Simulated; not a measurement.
# Single-point calculation, with input and output: ZnSnN2

ZnSnN2 (R3m, 4 atoms in the cell), computed with DFT, r2SCAN, plane waves, PAW, no spin polarisation.

The structure was built on a prototype by a generator; it need not be a known phase. The geometry comes from this level: r2SCAN. It belongs to a series of runs on one base structure; here: drawn settings. Figures and captions count atoms from 1; the log counts them from 0 in places.

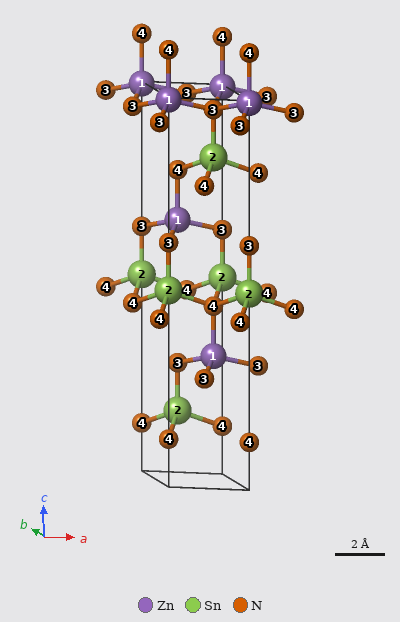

*The structure (ball-and-stick view of the cell 3 times as large as that of the calculation, set on its symmetry axes, seen slightly off an axis; bonded neighbours outside the cell are drawn too; atoms are numbered from 1 in the order of the input). An atom can appear more than once, as a periodic image.*

Near neighbours in the periodic cell (some may lie outside the picture): Zn has 4 N at 2.03 to 2.11 Å; Sn has 4 N at 2.01 to 2.11 Å; N has 1 Sn at 2.01 Å and 3 Zn at 2.03 Å; N has 3 Sn at 2.11 Å and 1 Zn at 2.11 Å.

Input:
```yaml
crystal:
  lattice:
    - [1.6938911213, 0.9779684949, 5.4691800204]
    - [-1.6938911213, 0.9779684949, 5.4691800204]
    - [0.0, -1.9559369897, 5.4691800204]
  atoms:
    - { symbol: Zn, position: [1.005482442, 0.005482442, 0.005482442] }
    - { symbol: Sn, position: [0.4950926466, 0.4950926466, 0.4950926466] }
    - { symbol: "N", position: [0.3722977457, 0.3722977457, 0.3722977457] }
    - { symbol: "N", position: [0.8771271659, 0.8771271659, 0.8771271659] }
kpoints:
  mp_grid: { grid: [8, 8, 8] }
hamiltonian:
  xc: r2scan
scf:
  occupations: { method: fermi_dirac, width: 0.02 }
output:
  optics:
    e_range: [0, 15]
    de: 0.2
    sigma: 0.25
    scissors: 0
    scheme: gaussian
    drude_damping: 0.05
    bands: { spectra_wanted_up_to: 15 }
    kdotp_interpolation: "off"
```

Machine: 4 threads of Arm Neoverse V1, 24 GiB of memory available, shared host.

Run as:
```bash
dft run input.yaml --threads 4 --pin off --max-ram 3686MiB --backend cpu --events-out ev --progress --plain --runs-dir out
```

What the program printed:
```
basis.fft_grid_basis auto: the FFT boxes are laid along the combinations [[1, 0, -1], [0, 1, -1], [0, 0, 1]] of the cell's own vectors, 3.388, 3.388 and 5.808 Å long. The dense box has 25×25×45 points. Along the cell's own vectors, as sized, it would have 45×45×45, 3.24 times as many. Of the 6 symmetry operations that the crystal satisfies within crystal.symmetry.tolerance (time reversal apart; of a slab, those that keep its plane) the dense box along the cell's own vectors carries 6, and the one as laid loses 4 of those. basis.fft_grid_basis: typed keeps the cell's own vectors: state it where this run's energies or levels are differenced outside the engine with another run's, or held beside a run that keeps those vectors.
Engine: dft, aarch64-unknown-linux-gnu
Pseudopotentials: kind: paw
Pseudopotential: Zn, paw, valence charge 12, recommended cutoff 500 eV (meta_gga), Zn.paw
Pseudopotential: Sn, paw, valence charge 14, recommended cutoff 500 eV (meta_gga), Sn.paw
Pseudopotential: N, paw, valence charge 5, recommended cutoff 500 eV (meta_gga), N.paw
Functional definition: r2SCAN
  parameter k0 = 0.174
  parameter k1 = 0.065
  parameter a1 = 4.9479
  exchange = r2scan_x(k0 = k0, k1 = k1, a1 = a1)
  correlation = r2scan_c
Crystal: 4 atoms, lattice volume = 54.361 Å³
Basis set: ecut = 500 eV, 1399 PW (Γ), FFT grids on a1−a3, a2−a3, a3, exchange–correlation on 100×100×180 points (64 copies of the dense FFT grid, shifted against one another)
Bands: 22, of which v1, the nominal top of the filled ones, is band 18 counted from 1 (17 counted from 0)
Symmetry: 6 space group operations
Space group: R3m (ITA 160), of the structure as read, at distance tolerance 3.8e-5 Å
k-points: 65 of 512 (time reversal used)
Non-local potential: Zn, projectors of the file, l = 0: 2, l = 1: 2, l = 2: 3, l = 3: 1
Non-local potential: Sn, projectors of the file, l = 0: 2, l = 1: 2, l = 2: 2, l = 3: 2
Non-local potential: N, projectors of the file, l = 0: 2, l = 1: 2, l = 2: 1
PAW form: soft (Blöchl's): semilocal exchange-correlation on the pseudo side does not see the compensation charge
PAW frozen core: Zn, regenerated for the run's functional (the file was generated under x = pbe(κ = 0.804, μ = 0.2195149727645171), c = pbe(β = 0.06672455060314922))
PAW frozen core: Sn, regenerated for the run's functional (the file was generated under x = pbe(κ = 0.804, μ = 0.2195149727645171), c = pbe(β = 0.06672455060314922))
PAW frozen core: N, regenerated for the run's functional (the file was generated under x = pbe(κ = 0.804, μ = 0.2195149727645171), c = pbe(β = 0.06672455060314922))
PAW one-centre angular grid: Zn, 590 points (default); XC on 261 of its mesh's 2673 points in the sphere
PAW one-centre angular grid: Sn, 590 points (default); XC on 249 of its mesh's 2787 points in the sphere
PAW one-centre angular grid: N, 302 points (default); XC on 160 Gauss nodes
Initial density: superposition of atomic densities (neutral atoms: chi_scale 0, normalization atom), corrected by the library's trained network
Initial wavefunctions: pseudopotential atomic-orbital guess
Functional: x = r2scan, c = r2scan; τ floored in thin density (d = 2e-4 eV/Å³)
SCF iter   1: F=—  HF=-10133.788111 eV  |F-HF|=—  |Δ(HF+E_count)|=         —  Δρ=1.66e-2  dr2=9.83e-2  dr2_τ=1.41e-1  ethr=1.77e-3  ⟨swp⟩=6.0  Hψ=7266  notcnv=0
preconditioner: auto → Kerker (q_TF=auto, 2.547 Å⁻¹)  [metal: Δε(μ)=0.020 eV  Ē_g=16.033 eV  σ=0.020 eV  W_gap=0.24  n_scr=16 (ndim 8)  ℏωp=30.2 eV  f_vac=0.006  D(μ)=0.34/eV (n_scr^D=0)]
SCF iter   2: F=—  HF=-10133.817265 eV  |F-HF|=—  |Δ(HF+E_count)|=   2.92e-2  Δρ=5.07e-3  dr2=1.74e-2  dr2_τ=5.02e-4  ethr=2.73e-4  ⟨swp⟩=2.0  Hψ=2879  notcnv=0
SCF iter   3: F=—  HF=-10133.813621 eV  |F-HF|=—  |Δ(HF+E_count)|=   3.64e-3  Δρ=4.43e-3  dr2=1.18e-2  dr2_τ=9.31e-5  ethr=4.83e-5  ⟨swp⟩=2.0  Hψ=2352  notcnv=0
SCF iter   4: F=—  HF=-10133.810889 eV  |F-HF|=—  |Δ(HF+E_count)|=   2.73e-3  Δρ=1.11e-3  dr2=1.14e-3  dr2_τ=2.86e-5  ethr=3.27e-5  ⟨swp⟩=2.7  Hψ=2341  notcnv=0
SCF iter   5: F=—  HF=-10133.810941 eV  |F-HF|=—  |Δ(HF+E_count)|=   5.18e-5  Δρ=5.71e-4  dr2=4.69e-4  dr2_τ=2.33e-5  ethr=3.17e-6  ⟨swp⟩=2.1  Hψ=2063  notcnv=0
SCF iter   6: F=—  HF=-10133.810829 eV  |F-HF|=—  |Δ(HF+E_count)|=   1.12e-4  Δρ=1.91e-4  dr2=6.61e-5  dr2_τ=2.58e-6  ethr=1.30e-6  ⟨swp⟩=2.4  Hψ=2428  notcnv=0
SCF iter   7: F=—  HF=-10133.810821 eV  |F-HF|=—  |Δ(HF+E_count)|=   7.65e-6  Δρ=1.12e-4  dr2=1.28e-5  dr2_τ=2.17e-7  ethr=1.84e-7  ⟨swp⟩=2.6  Hψ=2707  notcnv=0
SCF iter   8: F=—  HF=-10133.810821 eV  |F-HF|=—  |Δ(HF+E_count)|=   1.95e-7  Δρ=5.32e-5  dr2=2.82e-6  dr2_τ=7.79e-8  ethr=3.55e-8  ⟨swp⟩=2.9  Hψ=2406  notcnv=0
SCF iter   9: F=—  HF=-10133.810823 eV  |F-HF|=—  |Δ(HF+E_count)|=   1.48e-6  Δρ=1.64e-5  dr2=2.38e-7  dr2_τ=5.29e-9  ethr=7.84e-9  ⟨swp⟩=2.9  Hψ=2321  notcnv=0
SCF iter  10: F=—  HF=-10133.810823 eV  |F-HF|=—  |Δ(HF+E_count)|=   1.75e-9  Δρ=6.95e-6  dr2=5.79e-8  dr2_τ=2.32e-9  ethr=6.62e-10  ⟨swp⟩=2.6  Hψ=2560  notcnv=0
SCF iter  11: F=—  HF=-10133.810823 eV  |F-HF|=—  |Δ(HF+E_count)|=  3.78e-10  Δρ=6.10e-6  dr2=2.04e-8  dr2_τ=2.52e-9  ethr=1.61e-10  ⟨swp⟩=2.0  Hψ=2212  notcnv=0
SCF iter  12: F=—  HF=-10133.810823 eV  |F-HF|=—  |Δ(HF+E_count)|=   3.45e-9  Δρ=2.97e-6  dr2=5.15e-9  dr2_τ=1.27e-10  ethr=5.66e-11  ⟨swp⟩=2.0  Hψ=2212  notcnv=0
SCF iter  13: F=—  HF=-10133.810823 eV  |F-HF|=—  |Δ(HF+E_count)|=   1.57e-9  Δρ=9.80e-7  dr2=1.13e-9  dr2_τ=3.17e-11  ethr=1.43e-11  ⟨swp⟩=2.0  Hψ=2106  notcnv=0
SCF iter  14: F=—  HF=-10133.810823 eV  |F-HF|=—  |Δ(HF+E_count)|=  2.36e-11  Δρ=5.58e-7  dr2=2.22e-10  dr2_τ=4.20e-12  ethr=3.13e-12  ⟨swp⟩=2.0  Hψ=2017  notcnv=0
SCF iter  15: F=—  HF=-10133.810823 eV  |F-HF|=—  |Δ(HF+E_count)|=  2.73e-11  Δρ=1.43e-7  dr2=1.85e-11  dr2_τ=6.77e-13  ethr=1.00e-12  ⟨swp⟩=2.3  Hψ=2342  notcnv=0
SCF iter  16: F=-10133.810823 eV  HF=-10133.810823 eV  |F-HF|=3.64e-12  |Δ(HF+E_count)|=    0.00e0  Δρ=6.21e-8  dr2=3.07e-12  dr2_τ=9.81e-14  ethr=1.00e-12  ⟨swp⟩=2.8  Hψ=2978  notcnv=0
SCF 1 converged in 16 iterations: F = -10133.810823 eV  dr2 = 3.07e-12
  greatest PAW one-centre occupation: 0.992 electrons in one spin orbital (limit 2), on the Sn atom at site 1 (counted from 0), in its partial waves of l = 2
```

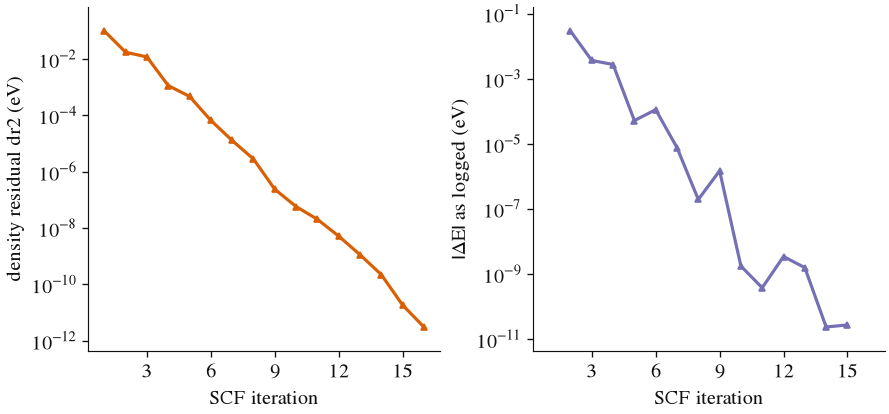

*Convergence of the self-consistent field: density residual dr2 and size of the energy change against the SCF iteration.*

The residual falls at every step.

```
NSCF: frozen V_eff on 65 k-points
SCF converged after 16 iterations
Free energy (F): -10133.810823 eV
Harris-Foulkes:  -10133.810823 eV  (|F-HF|=3.64e-12)
Internal energy: -10133.810422 eV  (E = F + TS)
E sigma→0 (E₀):  -10133.810622 eV
Entropy (-TS):   -0.000400 eV (-0.100 meV/atom)
Fermi energy:    10.251790 eV
--- Per-component energies (eV) ---
  E_band       = -25.451352
  E_kinetic    = 577.290907
  E_local      = -2849.414735  (includes V_loc(G=0)·N_el)
  E_nonlocal   = 679.025187
  E_hartree    = 1348.626857
  E_xc         = -615.400483
  E_vxc        = -324.019402  (∫ρ·V_xc dr)
  E_paw        = -6274.271292  (= ΣΔE_a)
  E_vpaw       = -824.630550  (= ΣTr[D̂ρ^β])
  E_aug_tail   = -0.000005  (compensation charges beyond the density's cutoff)
  E_vtau       = 19.043555  (kinetic-family band-sum trace: ∫τ·v_τ [+ j·A + Jᵃ·Aᵃ] dr)
  E_ewald      = -3000.160430
  E_core_change = 0.493572  (= ΣΔE_core)
  E_smearing   = -0.000400  (= −TS)
  E_closure    = -0.000000  (closes the sum)
  Σ components = -10133.810823   (vs F -10133.810823, Δ=0.00e0)
--- Band table (eV; the first three rows and the last of 65) ---
  k-point 0: bands = ["-12.6186", "-12.5354", "-12.5354", "-12.2787", "-12.2787", "-7.3896", "-4.5518", "2.6072", "3.9135", "3.9135", "4.2036", "4.6003", "4.6003", "7.3990", "7.3990", "9.2741", "9.4876", "10.2604", "10.2604", "13.6214", "17.3456", "17.7079"]
  k-point 1: bands = ["-12.6282", "-12.5301", "-12.5100", "-12.2948", "-12.2813", "-7.1841", "-4.4809", "2.7612", "3.8950", "3.9646", "4.2315", "4.5572", "4.5937", "6.3749", "7.2028", "8.9613", "9.2720", "10.0284", "10.7898", "14.4081", "16.3328", "17.8161"]
  k-point 2: bands = ["-12.6775", "-12.4945", "-12.4496", "-12.3291", "-12.2856", "-6.6144", "-4.3251", "2.9692", "3.8885", "4.0762", "4.1644", "4.3606", "4.5969", "5.3288", "6.7729", "7.6707", "8.6566", "9.4901", "12.0559", "14.7313", "16.2925", "17.5397"]
  k-point 64: bands = ["-12.6174", "-12.5354", "-12.5354", "-12.2785", "-12.2785", "-7.1977", "-4.9775", "2.7664", "3.8958", "3.8958", "4.5978", "4.5978", "6.0126", "6.2935", "7.4790", "7.4790", "10.1330", "10.1330", "11.0742", "13.5162", "17.6052", "17.9746"]
```

File optics_head.txt:
```
# E[eV]	eps2_interband_xx	eps2_interband_yy	eps2_interband_zz	eps2_interband_xy	eps2_interband_xz	eps2_interband_yz	eps1_interband_xx	eps1_interband_yy	eps1_interband_zz	eps1_interband_xy	eps1_interband_xz	eps1_interband_yz	eps2_xx	eps2_yy	eps2_zz	eps2_xy	eps2_xz	eps2_yz	eps1_xx	eps1_yy	eps1_zz	eps1
# format = dft-optics/6
# intraband_term = drude
# n_periodic_directions = 3
# eps1_interband_at_0(xx yy zz xy xz yz) = 20.321233 20.321233 8.254481 0.000000 0.000000 -0.000000
# eps1_interband_at_0_completed(xx yy zz) = 20.457136 20.457136 8.392429
# k_sum = mesh_points (output.optics.kdotp_interpolation: off)
# f_sum_interband_n_eff(xx yy zz) = 18.959847 18.959847 18.812587
# f_sum_interband_n_eff_momentum_only(xx yy zz) = 13.872691 13.872691 13.743923
# fermi_ev = 10.251790
# fermi_mp_grid = 8 8 8
# fermi_mp_shift = 0 0 0
# occupation_method = fermi_dirac
# smearing_width_ev = 2e-2
# intraband_participation_number = 3.911849 of 512 mesh points
# intraband_mesh_spread = 10.199882
# drude_damping_ev = 5e-2
# drude_plasma_energy_squared_ev2(xx yy zz xy xz yz) = 0.016977 0.016977 0.056110 0.000000 -0.000000 0.000000
# drude_plasma_energy_ev(xx yy zz) = 0.130297 0.130297 0.236876
# intraband_mesh_error_estimate(xx yy zz lowest highest) = -0.989255 -0.989255 -0.666000 -0.989255 -0.666000
# f_sum_intraband_n_eff(xx yy zz) = 0.000669 0.000669 0.002212
# unresolved_interband_energy_squared_ev2(xx yy zz xy xz yz) = 0.015840 0.015840 -0.000000 0.000000 -0.000000 -0.000000
# f_sum_unresolved_interband_n_eff(xx yy zz) = 0.000624 0.000624 -0.000000
# f_sum_n_eff(xx yy zz) = 18.961140 18.961140 18.814799 of n_electrons = 36.000000
# loss_f_sum_n_eff(xx yy zz) = 18.961139 18.961139 18.814798
# perfect_screening_sum(xx yy zz) = 1.000000 1.000000 1.000000
# perfect_screening_sum_on_rows(xx yy zz) = 0.954550 0.954550 0.886453
# perfect_screening_limit(xx yy zz) = 1.000000 1.000000 1.000000
# the maxima of the summed bands' own loss function (the loss_summed_bands columns) are measured between the rows too: peak_sampling_summed_bands says what part of their heights the rows count for, and missed_extrema_summed_bands lists those of which they count for under four fifths, the half width
# peak_sampling_summed_bands_xx(least_part_sampled least_sampled_at_ev n_extrema n_missed) = 2.673516e-2 0.034256479973885465 14 1
# missed_extrema_summed_bands_xx_0(kind at_ev height curvature_half_width_ev lorentzian_area_ev part_sampled) = finite 0.034256479973885465 4.289544e-2 2.747024e-2 3.701889e-3 2.673516e-2
# peak_sampling_summed_bands_yy(least_part_sampled least_sampled_at_ev n_extrema n_missed) = 2.673516e-2 0.03425647997388547 14 1
# missed_extrema_summed_bands_yy_0(kind at_ev height curvature_half_width_ev lorentzian_area_ev part_sampled) = finite 0.03425647997388547 4.289544e-2 2.747024e-2 3.701889e-3 2.673516e-2
# peak_sampling_summed_bands_zz(least_part_sampled least_sampled_at_ev n_extrema n_missed) = 3.306687e-2 0.0786111547707693 15 1
# missed_extrema_summed_bands_zz_0(kind at_ev height curvature_half_width_ev lorentzian_area_ev part_sampled) = finite 0.0786111547707693 2.041847e-1 2.464198e-2 1.580697e-2 3.306687e-2
# peak_sampling_completed and missed_extrema_completed say the same of the loss function that is bounded in the bands left out (the loss_completed columns), of its maxima between two points that are bounded alone
# peak_sampling_completed_xx(least_part_sampled least_sampled_at_ev n_extrema n_missed) = 9.342584e-1 4.491973238219641 13 0
# peak_sampling_completed_yy(least_part_sampled least_sampled_at_ev n_extrema n_missed) = 9.342584e-1 4.49197323821964 13 0
# peak_sampling_completed_zz(least_part_sampled least_sampled_at_ev n_extrema n_missed) = 3.258720e-2 0.07790129672579726 15 1
# missed_extrema_completed_zz_0(kind at_ev height curvature_half_width_ev lorentzian_area_ev part_sampled) = finite 0.07790129672579726 1.992585e-1 2.463651e-2 1.542219e-2 3.258720e-2
# n_bands = 42
# n_bands_set_by = photon_energy
# the loss_summed_bands columns' heights are not shown to be converged in n_bands (drawn for output.optics.bands)
# valid_up_to_ev = 25.301160
# evaluated_top_ev = 53.600000
# all_electron_strengths = true
# band_completion = completed
# the eps1, eps2 and loss_summed_bands columns, and eps_inf_summed_bands or eps1_interband_at_0, are the summed bands' own on every row. eps_inf is eps_inf_completed where that is given along all three axes. loss_summed_bands is the loss function of that eps1 and eps2 (beside carriers the total's).
# response = whole
# tolerance = 0.01
# method = lanczos_chains
# lanczos_steps = 8
# chains_run = together
# ended_by = wanted_rows_settled
# boundable_up_to_ev = 25.301154
# wanted_up_to_ev = 15.000000
# the run works to bound the rows up to wanted_up_to_ev and no higher ones, so that a peak of the completed columns over that energy may read nan with no warning: a higher spectra_wanted_up_to under output.optics.bands (a deck at auto types it in the place of auto) has the run work for it too
# bound_at_0(xx yy zz) = bounded bounded bounded
# rows_by_bound_xx(bounded bounds_too_wide limited_by_band_error limited_by_mesh_spread above_boundable_range not_finite) = 75 0 0 0 0 0
# rows_by_bound_yy(bounded bounds_too_wide limited_by_band_error limited_by_mesh_spread above_boundable_range not_finite) = 75 0 0 0 0 0
# rows_by_bound_zz(bounded bounds_too_wide limited_by_band_error limited_by_mesh_spread above_boundable_range not_finite) = 75 0 0 0 0 0
# bounded_ranges_ev_xx = 0.200000-15.000000
# bounded_ranges_ev_yy = 0.200000-15.000000
# bounded_ranges_ev_zz = 0.200000-15.000000
```

Summary:

```csv
quantity,value
outcome,converged
space group (tolerance 0.01 Å),R3m (160)
electrons treated,36
free energy,−10133.8108 eV
Fermi energy,10.252 eV
band gap,none (metallic)
wall time,22 s (CPU time 82 s)
peak memory,0.66 GiB
```

Settings chosen away from the usual ones: drawn settings. The program warns: the optical spectrum is taken on partly filled bands.
